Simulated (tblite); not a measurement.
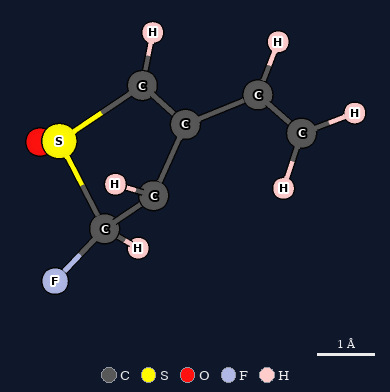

Starting structure of C6H6FOS (multiplicity 2). The picture is a ball-and-stick view, seen at a tilt.

Computed with GFN2-xTB geometry optimisation, gas phase in tblite 0.8.0.

```xyz
15

C     2.5132   -0.4188    0.7862
C     1.8122   -0.1483   -0.3228
C     0.3779    0.1421   -0.2713
C    -0.3085    0.4140   -1.3836
S    -2.0148    0.7075   -0.8830
O    -2.9816   -0.0149   -1.8276
C    -1.8459   -0.2202    0.6710
F    -2.7148    0.1952    1.6348
C    -0.4112    0.1813    0.9463
H     2.0231   -0.4241    1.7755
H     3.5607   -0.6379    0.7751
H     2.3356   -0.1624   -1.2580
H     0.0305    0.4480   -2.3909
H    -1.9400   -1.3082    0.4202
H    -0.4407    1.2546    1.3062
```

Q: Predict the outcome.

A: After 65 geometry steps the energy has fallen by 125.1 kJ/mol. The largest move after the best rigid fit is that of H15, 1.33 Å. By element the largest moves are H 1.33 Å, F 0.63 Å, O 0.33 Å, S 0.32 Å, C 0.27 Å. Some distances before and after: S5–C7 1.818 → 1.914 Å, S5–O6 1.533 → 1.460 Å, C3–C9 1.451 → 1.386 Å, C9–H15 1.132 → 1.074 Å. Bond angles that change, for instance: C3–C9–H15 107.8° → 125.2°, C7–C9–H15 106.5° → 120.2°, S5–C7–C9 96.2° → 105.6°. Cost: 0.73 s on 1 thread of Arm Neoverse N1, on a shared host.

Step by step:

```
step  E − E(0), kJ/mol
   0              0.00
   1            -39.12
   2            -50.12
   3            -58.47
   4            -61.92
   5            -65.14
   6            -69.75
   7            -74.14
   8            -79.25
   9            -83.62
  10            -87.08
  13            -96.18
  16           -102.37
  19           -108.39
  22           -112.53
  24           -113.88
  27           -117.32
  30           -120.08
  33           -122.93
  36           -124.15
  39           -124.80
  42           -124.99
  45           -125.07
  48           -125.08
  51           -125.09
  53           -125.09
  56           -125.10
  59           -125.10
  62           -125.11
  65           -125.11
```

Final geometry:

```xyz
15

C     2.5465   -0.3349    0.7782
C     1.8018    0.0099   -0.2634
C     0.3452    0.1091   -0.2605
C    -0.3714    0.2681   -1.4357
S    -2.0924    0.6504   -1.1932
O    -2.9089   -0.3306   -1.9018
C    -1.8918    0.0343    0.6081
F    -2.6153    0.8010    1.4775
C    -0.4468    0.0590    0.8754
H     2.1206   -0.5793    1.7360
H     3.6186   -0.3896    0.7056
H     2.2675    0.2321   -1.2139
H     0.0547    0.3286   -2.4190
H    -2.3475   -0.9651    0.5993
H    -0.0852    0.1148    1.8853
```

After the run, drawn alike:

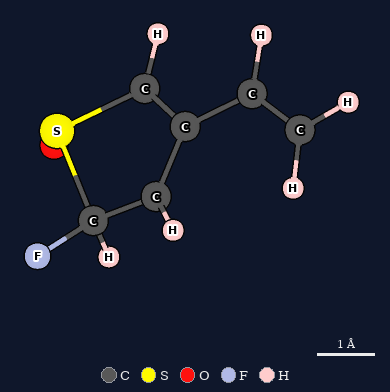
